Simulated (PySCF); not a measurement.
**Geometry relaxation of AlN3H6**

System: AlN3H6, SMILES [NH2][Al]([NH2])[NH2].
Method: PBE0-D3(BJ)/def2-SVPD geometry optimisation, gas phase (PySCF 2.14.0).

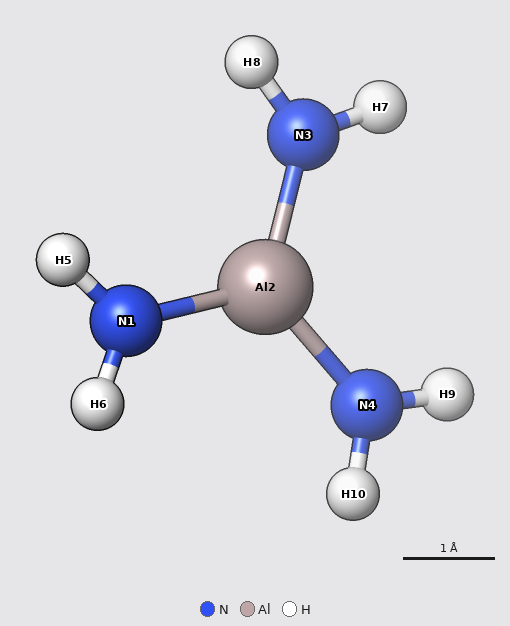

The input geometry (ball-and-stick view, seen at a tilt; atoms are numbered from 1 in the order of the input). Sticks mark near contacts.

### The input
```
{"job": {"xc": "PBE0", "basis": "def2-SVPD", "d3": "d3bj", "grid": 2, "kind": "geom"}, "charge": 0, "multiplicity": 1}
N      0.725602     1.624607     0.073070
Al     0.000224     0.000492     0.000997
N      0.785191    -1.283255    -0.950076
N     -1.509264    -0.341950     0.880096
H      1.570984     1.910334    -0.399654
H      0.359364     2.408180     0.594304
H      0.449893    -2.231074    -1.044879
H      1.638626    -1.181497    -1.480104
H     -1.994099    -1.227667     0.887998
H     -2.026519     0.321830     1.438248
```

The first line tells a small driver script what to run in PySCF; the rest is the geometry in Å.

Launch command:
```bash
OMP_NUM_THREADS=1 python <driver script> task.json out
```

### The program's output
```
step   0  E = -409.93079219  max force = 0.001622
step   1  E = -409.93086208  max force = 0.000323
step   2  E = -409.93086409  max force = 0.000188
optimisation converged
```

### Trajectory as extended XYZ (Å, eV, eV/Å), 3 frames, from step=0 to step=2
```
10
Properties=species:S:1:pos:R:3:forces:R:3 step=0 energy=-11154.78503
N     0.7256    1.6246    0.0731    0.0356   0.0834   0.0095
Al    0.0002    0.0005    0.0010    0.0015   0.0003  -0.0010
N     0.7852   -1.2833   -0.9501    0.0413  -0.0662  -0.0453
N    -1.5093   -0.3419    0.8801   -0.0763  -0.0118   0.0371
H     1.5710    1.9103   -0.3997    0.0438  -0.0529  -0.0452
H     0.3594    2.4082    0.5943   -0.0712  -0.0063   0.0395
H     0.4499   -2.2311   -1.0449   -0.0698  -0.0237   0.0335
H     1.6386   -1.1815   -1.4801    0.0430   0.0699  -0.0045
H    -1.9941   -1.2277    0.8880    0.0275  -0.0682  -0.0353
H    -2.0265    0.3218    1.4383    0.0245   0.0754   0.0117
10
Properties=species:S:1:pos:R:3:forces:R:3 step=1 energy=-11154.78693
N     0.6910    1.6358    0.0884   -0.0090  -0.0105  -0.0083
Al   -0.0026   -0.0033    0.0002    0.0008   0.0015   0.0000
N     0.8215   -1.2714   -0.9423   -0.0097   0.0093   0.0038
N    -1.5207   -0.3746    0.8563    0.0166  -0.0023   0.0053
H     1.5397    1.9299   -0.3743    0.0037   0.0072   0.0035
H     0.2846    2.4116    0.5922    0.0055   0.0014   0.0021
H     0.4886   -2.2193   -1.0499    0.0072  -0.0054  -0.0023
H     1.6811   -1.1458   -1.4583   -0.0002  -0.0038   0.0005
H    -1.9744   -1.2774    0.8682   -0.0053   0.0040  -0.0024
H    -2.0435    0.2830    1.4176   -0.0095  -0.0013  -0.0021
10
Properties=species:S:1:pos:R:3:forces:R:3 step=2 energy=-11154.78698
N     0.6910    1.6355    0.0876   -0.0036   0.0001  -0.0066
Al   -0.0028   -0.0035    0.0003    0.0005  -0.0023  -0.0012
N     0.8210   -1.2717   -0.9421   -0.0035  -0.0002  -0.0023
N    -1.5205   -0.3746    0.8569    0.0097   0.0019   0.0082
H     1.5398    1.9315   -0.3740    0.0015  -0.0022   0.0015
H     0.2852    2.4107    0.5928    0.0000   0.0007   0.0044
H     0.4911   -2.2207   -1.0500   -0.0001  -0.0001   0.0034
H     1.6806   -1.1452   -1.4580    0.0035   0.0020   0.0000
H    -1.9754   -1.2768    0.8680   -0.0027   0.0004  -0.0041
H    -2.0448    0.2833    1.4167   -0.0052  -0.0004  -0.0034
```

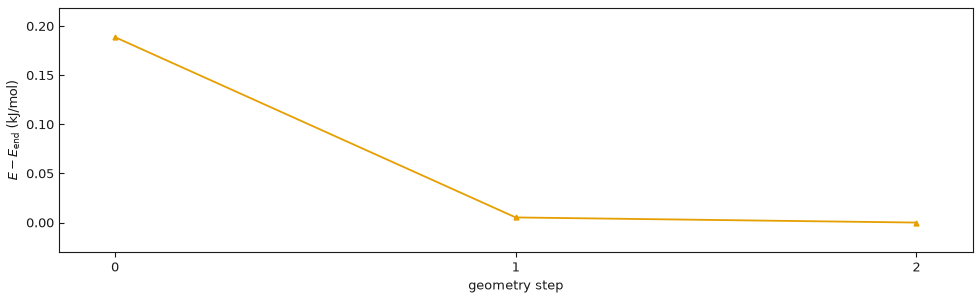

Progress of the relaxation, step by step (steps are counted from 0).

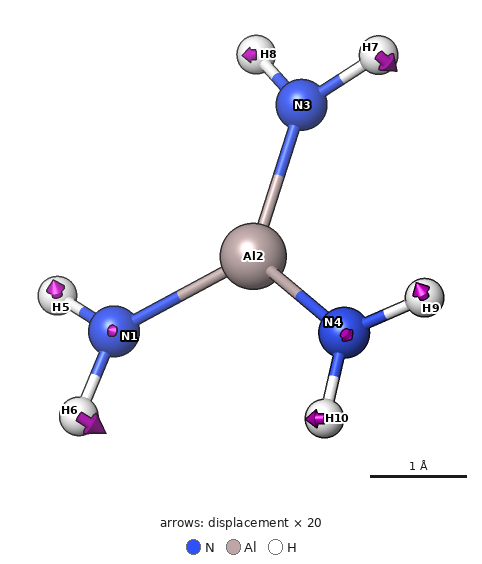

The starting structure with the displacements as pink arrows, magnified 20 times (ball-and-stick view, seen at a tilt). The two geometries are laid on each other by the best rigid fit. H6 moves most after the best rigid fit: 0.018 Å. Largest moves by element: H 0.018 Å, N 0.007 Å, Al 0.001 Å. Over 2 geometry steps the energy falls by 0.19 kJ/mol. The largest force component goes from 0.083 to 0.0097 eV/Å. (Atoms are counted from 1 in the order of the input.)

### Results in brief

```json
{"quantity": "outcome", "value": "converged"}
{"quantity": "total energy", "value": "−409.930864 hartree"}
{"quantity": "dipole moment", "value": "0.02 D"}
{"quantity": "point group", "value": "D3h"}
{"quantity": "hardware", "value": "1 CPU thread, shared host"}
{"quantity": "wall time", "value": "15 s"}
{"quantity": "peak memory", "value": "0.55 GiB"}
```

Hardware used: one thread of Arm Neoverse V2. The machine was shared with other jobs.
